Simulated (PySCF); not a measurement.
Ge2PH5O4: geometry relaxation

System: Ge2PH5O4.
Method: PBE0-D3(BJ)/def2-SVP geometry optimisation, gas phase (PySCF 2.14.0).

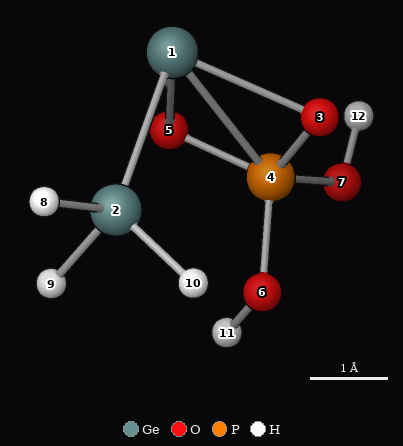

Figure 1. The structure as given in the input (ball-and-stick view, seen at an oblique angle; atoms are numbered from 1 in the order of the input). Sticks mark near contacts. Bond lengths as drawn: Ge–Ge 2.48 Å, Ge–H 1.50 to 1.55 Å, Ge–O 2.10 to 2.14 Å, Ge–P 2.55 Å, H–O 0.96 to 0.97 Å and O–P 1.49 to 1.60 Å.

Results in brief:

```csv
quantity,value
outcome,converged
total energy,−4797.561466 hartree
dipole moment,3.27 D
point group,C1
hardware,"1 CPU thread, shared host"
wall time,2.9 min
peak memory,0.83 GiB
```

Input file:
```
{"job": {"xc": "PBE0", "basis": "def2-SVP", "d3": "d3bj", "grid": 2, "kind": "geom", "shake": 0.01}, "charge": 0, "multiplicity": 1}
Ge     0.844671     1.805587     0.494815
Ge     2.118420    -0.272082     0.049426
O     -0.561046     1.330519    -1.051196
P     -1.165686     0.356266    -0.099355
O     -0.720630     0.668490     1.306784
O     -0.864469    -1.111408    -0.520720
O     -2.768073     0.380364    -0.174256
H      3.664721    -0.261207     0.173692
H      1.830141    -1.440847     0.990778
H      1.997081    -0.965234    -1.278734
H     -1.201944    -1.766393     0.112045
H     -3.134695     1.248361     0.013722
```

The first line tells a small driver script what to run in PySCF; the rest is the geometry in Å.

Command:
```bash
OMP_NUM_THREADS=1 python <driver script> task.json out
```

The program's output:
```
step   0  E = -4797.54628465  max force = 0.066267
step   1  E = -4797.55965115  max force = 0.007904
step   2  E = -4797.56055021  max force = 0.003122
step   3  E = -4797.56108312  max force = 0.001985
step   4  E = -4797.56124475  max force = 0.002433
step   5  E = -4797.56143187  max force = 0.001360
step   6  E = -4797.56145919  max force = 0.000459
step   7  E = -4797.56146618  max force = 0.000162
optimisation converged
```

Trajectory as extended XYZ (Å, eV, eV/Å), 8 frames, from step=0 to step=7:
```
12
Properties=species:S:1:pos:R:3:forces:R:3 step=0 energy=-130547.88390
Ge    0.8447    1.8056    0.4948   -0.1153   0.5759   0.1141
Ge    2.1184   -0.2721    0.0494    1.0955  -0.7047   0.2100
O    -0.5611    1.3305   -1.0512    1.6253   1.3917  -0.9576
P    -1.1657    0.3563   -0.0994   -3.4076  -0.6767  -0.0437
O    -0.7206    0.6685    1.3068    1.1801   0.6576   1.4338
O    -0.8645   -1.1114   -0.5207    0.1522  -1.5718  -0.2625
O    -2.7681    0.3804   -0.1743    0.0054  -0.3126  -0.1068
H     3.6647   -0.2612    0.1737    0.0626   0.5019   0.1197
H     1.8301   -1.4408    0.9908   -0.3578  -0.1143   0.4683
H     1.9971   -0.9652   -1.2787   -0.3222  -0.0530  -0.8655
H    -1.2019   -1.7664    0.1120    0.1654   0.0943  -0.1903
H    -3.1347    1.2484    0.0137   -0.0835   0.2117   0.0807
12
Properties=species:S:1:pos:R:3:forces:R:3 step=1 energy=-130548.24762
Ge    0.8611    1.7677    0.4746   -0.2211   0.1473  -0.0171
Ge    2.2316   -0.3167    0.0501    0.2984  -0.4064  -0.0161
O    -0.5456    1.3146   -1.0487    0.3200  -0.1190   0.0285
P    -1.2507    0.3381   -0.1034   -0.2315  -0.0317   0.1122
O    -0.7145    0.6735    1.3042    0.2462  -0.0435  -0.0482
O    -0.9719   -1.1689   -0.5400   -0.0082   0.1215  -0.1104
O    -2.8407    0.4028   -0.1655   -0.1550   0.0443  -0.0560
H     3.7606   -0.0871    0.2178   -0.0987   0.1342   0.0166
H     1.9089   -1.4526    1.0602   -0.0640   0.0997   0.0010
H     2.0775   -0.9582   -1.3487   -0.0645   0.1024  -0.0137
H    -1.2978   -1.8276    0.0855   -0.0027  -0.0297   0.0722
H    -3.1802    1.2866    0.0308   -0.0189  -0.0192   0.0308
12
Properties=species:S:1:pos:R:3:forces:R:3 step=2 energy=-130548.27209
Ge    0.8616    1.7536    0.4683   -0.1296   0.0697  -0.0351
Ge    2.2563   -0.3287    0.0498    0.1151  -0.1508  -0.0039
O    -0.5272    1.2850   -1.0519    0.1605  -0.0684   0.0139
P    -1.2616    0.3313   -0.1037   -0.1190  -0.0038   0.0782
O    -0.7037    0.6554    1.2989    0.0886  -0.0541  -0.0404
O    -1.0107   -1.1778   -0.5453   -0.0399  -0.0016  -0.0351
O    -2.8542    0.4205   -0.1635    0.0053   0.0662  -0.0355
H     3.7693   -0.0429    0.2279   -0.0186   0.0628   0.0129
H     1.9290   -1.4537    1.0646   -0.0327   0.0352   0.0007
H     2.1023   -0.9464   -1.3580   -0.0360   0.0522  -0.0045
H    -1.3385   -1.8299    0.0882    0.0164  -0.0008   0.0145
H    -3.1842    1.3058    0.0416   -0.0102  -0.0066   0.0342
12
Properties=species:S:1:pos:R:3:forces:R:3 step=3 energy=-130548.28659
Ge    0.8580    1.7306    0.4567   -0.0190   0.0277  -0.0286
Ge    2.2929   -0.3338    0.0521   -0.0283   0.1005   0.0256
O    -0.5009    1.2333   -1.0612   -0.0013  -0.0389  -0.0014
P    -1.2742    0.3135   -0.1079    0.0006  -0.0496   0.0265
O    -0.6916    0.6196    1.2887   -0.0336  -0.0536  -0.0182
O    -1.0838   -1.2031   -0.5533   -0.0162  -0.0298   0.0098
O    -2.8643    0.4556   -0.1609    0.0509   0.1021  -0.0203
H     3.7862    0.0252    0.2465    0.0135  -0.0297   0.0003
H     1.9621   -1.4526    1.0675    0.0127  -0.0224  -0.0095
H     2.1411   -0.9184   -1.3679    0.0048  -0.0102  -0.0020
H    -1.4178   -1.8423    0.0908    0.0150   0.0123  -0.0118
H    -3.1692    1.3447    0.0659    0.0009  -0.0083   0.0297
12
Properties=species:S:1:pos:R:3:forces:R:3 step=4 energy=-130548.29099
Ge    0.8513    1.7201    0.4501    0.0039   0.0243  -0.0185
Ge    2.3114   -0.3268    0.0554   -0.0580   0.1251   0.0252
O    -0.4922    1.2038   -1.0681   -0.0247  -0.0248  -0.0057
P    -1.2819    0.3004   -0.1120    0.0248  -0.0591   0.0056
O    -0.6904    0.5965    1.2824   -0.0373  -0.0422  -0.0026
O    -1.1251   -1.2197   -0.5586   -0.0134  -0.0026   0.0142
O    -2.8681    0.4798   -0.1604    0.0328   0.0760  -0.0206
H     3.7977    0.0529    0.2573    0.0244  -0.0409  -0.0023
H     1.9855   -1.4515    1.0650    0.0181  -0.0309  -0.0075
H     2.1663   -0.9023   -1.3687    0.0141  -0.0214  -0.0041
H    -1.4627   -1.8515    0.0906    0.0077   0.0049  -0.0083
H    -3.1534    1.3708    0.0840    0.0077  -0.0085   0.0246
12
Properties=species:S:1:pos:R:3:forces:R:3 step=5 energy=-130548.29608
Ge    0.8349    1.7049    0.4387    0.0120   0.0211   0.0006
Ge    2.3419   -0.3051    0.0626   -0.0467   0.0699   0.0118
O    -0.4819    1.1520   -1.0811   -0.0180  -0.0077  -0.0070
P    -1.2961    0.2751   -0.1202    0.0337  -0.0476  -0.0162
O    -0.6909    0.5520    1.2711   -0.0092  -0.0152   0.0118
O    -1.2017   -1.2488   -0.5697   -0.0023   0.0300   0.0149
O    -2.8724    0.5246   -0.1604   -0.0173   0.0178  -0.0146
H     3.8222    0.0917    0.2764    0.0173  -0.0283  -0.0042
H     2.0308   -1.4481    1.0564    0.0099  -0.0192  -0.0027
H     2.2151   -0.8742   -1.3666    0.0161  -0.0165  -0.0045
H    -1.5463   -1.8680    0.0876   -0.0023  -0.0029  -0.0048
H    -3.1172    1.4162    0.1221    0.0068  -0.0014   0.0148
12
Properties=species:S:1:pos:R:3:forces:R:3 step=6 energy=-130548.29682
Ge    0.8288    1.7033    0.4350    0.0028   0.0140   0.0038
Ge    2.3494   -0.2951    0.0645   -0.0163   0.0152   0.0021
O    -0.4811    1.1383   -1.0853   -0.0024  -0.0029  -0.0023
P    -1.3002    0.2675   -0.1231    0.0151  -0.0236  -0.0096
O    -0.6904    0.5375    1.2674    0.0051  -0.0016   0.0064
O    -1.2247   -1.2559   -0.5749    0.0031   0.0204   0.0082
O    -2.8734    0.5381   -0.1588   -0.0181   0.0003  -0.0084
H     3.8311    0.0962    0.2820    0.0052  -0.0101  -0.0022
H     2.0428   -1.4460    1.0516   -0.0005  -0.0047  -0.0011
H     2.2322   -0.8668   -1.3654    0.0078  -0.0041  -0.0024
H    -1.5716   -1.8727    0.0836   -0.0045  -0.0024  -0.0048
H    -3.1044    1.4279    0.1404    0.0026  -0.0006   0.0103
12
Properties=species:S:1:pos:R:3:forces:R:3 step=7 energy=-130548.29701
Ge    0.8278    1.7053    0.4340   -0.0013   0.0079   0.0021
Ge    2.3491   -0.2921    0.0639    0.0003  -0.0069  -0.0019
O    -0.4817    1.1381   -1.0863    0.0020  -0.0014   0.0012
P    -1.3000    0.2668   -0.1238    0.0012  -0.0083  -0.0007
O    -0.6885    0.5349    1.2664    0.0064   0.0034   0.0014
O    -1.2272   -1.2556   -0.5777    0.0057   0.0071   0.0024
O    -2.8733    0.5398   -0.1562   -0.0064  -0.0016  -0.0059
H     3.8328    0.0916    0.2831   -0.0003  -0.0013  -0.0001
H     2.0403   -1.4447    1.0490   -0.0045   0.0011  -0.0008
H     2.2356   -0.8658   -1.3658    0.0020   0.0023  -0.0012
H    -1.5749   -1.8734    0.0794   -0.0051  -0.0007  -0.0047
H    -3.1016    1.4276    0.1510    0.0001  -0.0016   0.0083
```

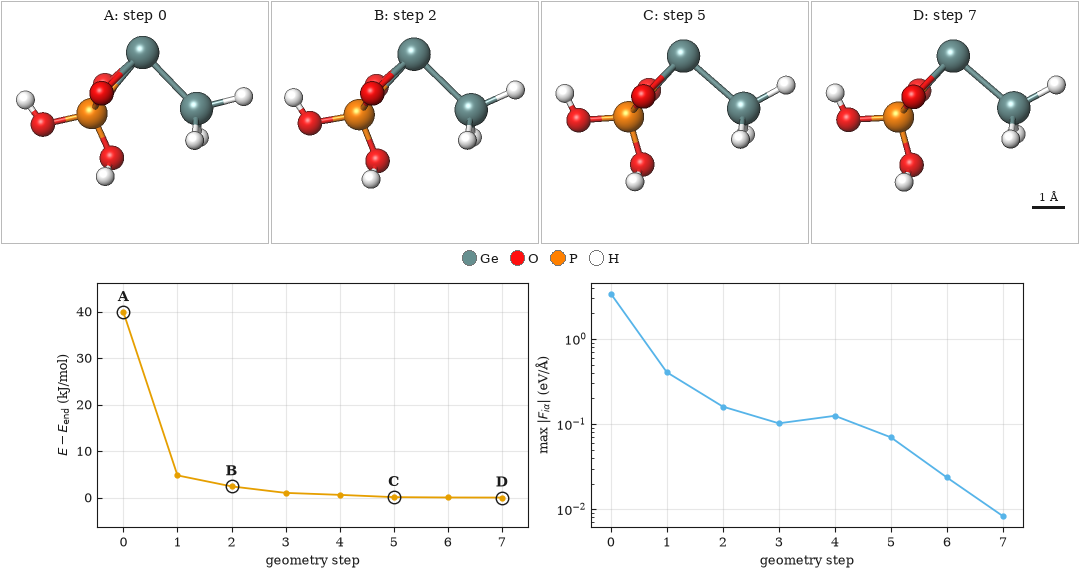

Figure 2. Frames of the relaxation (ball-and-stick view, seen on its broad side) above the curves, on which the letters mark them (steps are counted from 0).

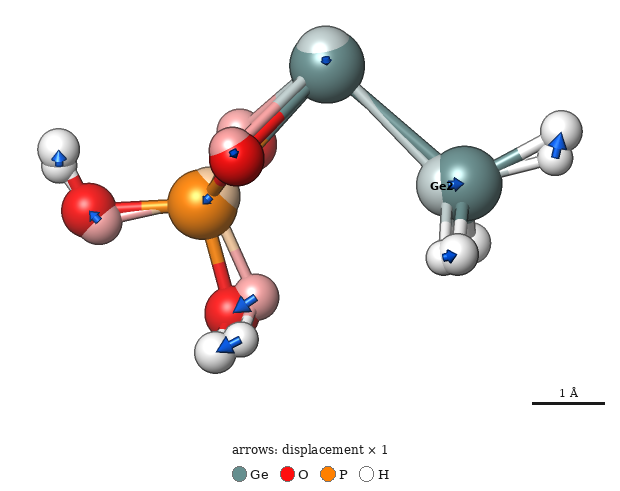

Figure 3. Start (faint) and end (solid) with the displacements as blue arrows, at true length (ball-and-stick view, seen on its broad side). The two geometries are laid on each other by the best rigid fit. The largest moves after the best rigid fit, 0.40 Å, are those of O6 and H11. Largest moves by element: O 0.40 Å, H 0.40 Å, Ge 0.23 Å, P 0.16 Å. Distances before and after: Ge1–P4 2.549 → 2.628 Å, Ge1–Ge2 2.477 → 2.538 Å, Ge1–O3 2.143 → 2.085 Å, O3–P4 1.490 → 1.535 Å. Among the angles that change: Ge1–Ge2–H8 119.5° → 111.0°, H8–Ge2–H9 98.3° → 106.6°, H8–Ge2–H10 98.9° → 107.1°. Over 7 geometry steps the energy falls by 39.9 kJ/mol. Largest force component: 3.4 eV/Å at the start, 0.0083 eV/Å at the end. (Atoms are counted from 1 in the order of the input.)

Hardware used: one thread of Arm Neoverse V2. The machine was shared with other jobs.
